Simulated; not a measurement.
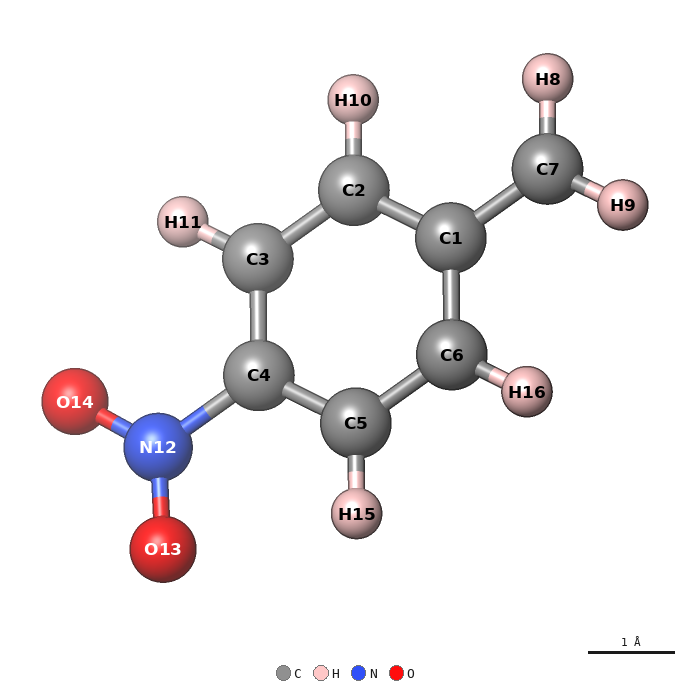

The picture comes from a calculation with the program.

Orthographic view. Atoms fade into the background with distance from the viewer. State: neutral, doublet. Geometry: a fixed input geometry, not necessarily a minimum.

List the bonded neighbours of every atom.

C1: C2, C6, C7
C2: C1, C3, H10
C3: C2, C4, H11
C4: C3, C5, N12
C5: C4, C6, H15
C6: C1, C5, H16
C7: C1, H8, H9
N12: C4, O13, O14
O13: N12
O14: N12
(terminal hydrogens appear only as neighbours)
